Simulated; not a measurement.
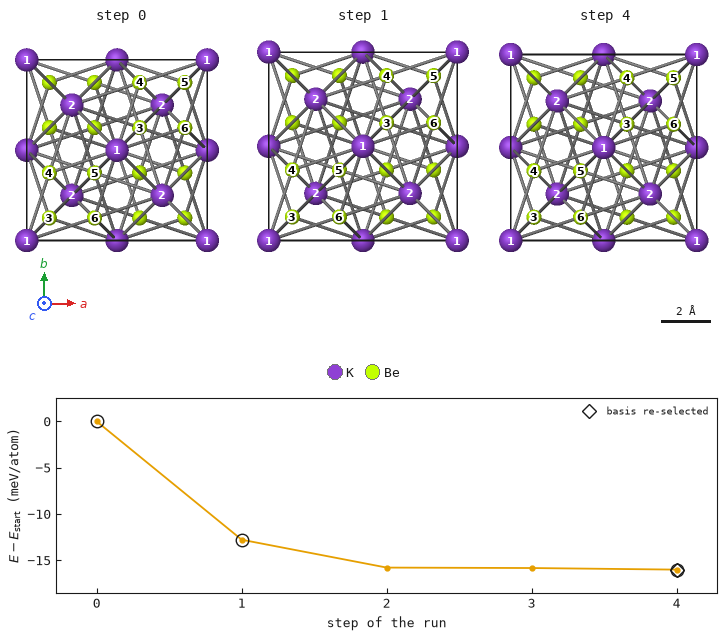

Frames of a relaxation of crystalline KBe₂ (built on the cubic Laves (C15)_227 type), marked on the history of the run. Style: ball-and-stick. Shown: the conventional cell (4 times the calculation's cell), along the c axis. Lengths and directions refer to the drawn axes.

Case: cubic Laves (C15) type (Fd-3m, No. 227).

Level of theory: DFT PBE, scalar-relativistic, plane waves, PAW.

The input:
```yaml
crystal:
  lattice:
    - [0.0, 3.7387654225, 3.7387654225]
    - [3.7387654225, 0.0, 3.7387654225]
    - [3.7387654225, 3.7387654225, 0.0]
  atoms:
    - { symbol: K, position: [0.0, 0.0, 0.0] }
    - { symbol: K, position: [0.25, 0.25, 0.25] }
    - { symbol: Be, position: [0.625, 0.625, 0.625] }
    - { symbol: Be, position: [0.125, 0.625, 0.625] }
    - { symbol: Be, position: [0.625, 0.625, 0.125] }
    - { symbol: Be, position: [0.625, 0.125, 0.625] }
basis:
  ecutwfc: 420
kpoints:
  mp_grid: { grid: [10, 10, 10] }
hamiltonian:
  xc: pbe
scf:
  occupations: { method: gaussian, width: 0.1 }
output:
  forces: true
  stress: true
  eigenvalues: true
relax:
  adjacent_minimum: "off"
  f_tol: 0.01
  max_steps: 80
  cell: { stress_tol: 0.05 }
```

Run as
```bash
dft run input.yaml --threads 1 --pin off --max-ram 2560MiB --backend cpu --events-out ev --progress --plain --runs-dir out
```

> What happens along the run?

The energy falls by 16.0 meV per atom in 3 accepted moves (4 points after the start). All forces vanish by symmetry, so only the cell relaxes. Pressure: 3.41 GPa at the start and 0.00 GPa at the end. The SCF was repeated once at an unchanged geometry on a basis and grid sized afresh for the cell, which shifted the energy by 0.2 meV per atom at most. The atoms keep their places relative to the cell (all moves are under 0.005 Å). Cell: a = b = c 7.478 → 7.701 Å (+3.0 %). Volume +9.2 %. Among the contacts that change: K1–K2 3.238 → 3.335 Å, K1–Be3 3.100 → 3.193 Å. The space group stays Fd-3m (No. 227). Energy changes below include the shifts from bases selected anew. From step 0 to 1: volume +13.6 %, energy −12.8 meV per atom. From step 1 to 4: volume −3.9 %, energy −3.2 meV per atom.

```csv
step,"E − E(0), meV/atom","pressure, GPa","volume, Å³/atom",note
0,0.00,3.41,17.421,
1,-12.77,-1.21,19.797,
2,-15.78,-0.15,19.115,
3,-15.82,-0.01,19.031,
4,-16.00,0.00,19.031,"same geometry, new basis"
```

Time and hardware: the PBE cell relaxation behind this (6 atoms in its input) needed 28 s of wall time on one thread of Arm Neoverse V1, with a peak memory of 0.4 GiB. The host was shared, and the program was a development build.
